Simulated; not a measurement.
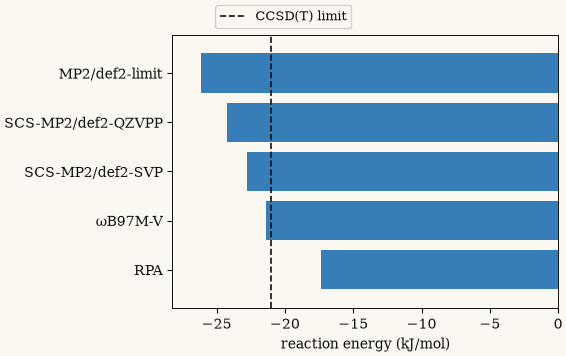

Electronic reaction energy of GaAlSi₂H₈ ([AlH2][SiH2][SiH2][GaH2]) + CH₅OSb ([CH3][SbH][OH]) → CH₆GaOSb ([CH3][Sb]([OH])[GaH2]) + AlSi₂H₇ ([AlH2][SiH2][SiH3]) (SMILES in brackets) at several levels (functionals in def2-TZVPP unless a basis is named), isolated molecules at PBE0-D4 triple-zeta geometries, minima by their frequencies, no zero-point or thermal terms. The line is frozen-core CCSD(T) at the basis limit (MP2 extrapolated from triple and quadruple zeta, plus CCSD(T) less MP2 in a smaller set). RPA holds a correlation term that converges slowly with the basis, so part of the distance to the limit is basis error. The distance of SCS-MP2/def2-QZVPP and SCS-MP2/def2-SVP to the limit includes basis error. Core potentials past Kr.

Question: What range do the values span, the line included?

Answer: From −26.1 kJ/mol (MP2/def2-limit) to −17.3 kJ/mol (RPA).

Question: Give the values.

Answer:
```csv
level,kJ/mol,less CCSD(T) limit
MP2/def2-limit,−26.1,−5.1
SCS-MP2/def2-QZVPP,−24.3,−3.3
SCS-MP2/def2-SVP,−22.8,−1.7
ωB97M-V,−21.4,−0.4
RPA,−17.3,3.7
CCSD(T) limit,−21.0,0.0
```

Caveats: no scalar relativity up to krypton; outer-core shells are correlated without core-valence functions, which makes the correlated values less sure; spin-orbit coupling is left out, and with Sb it can shift these values; one conformer of each flexible molecule.
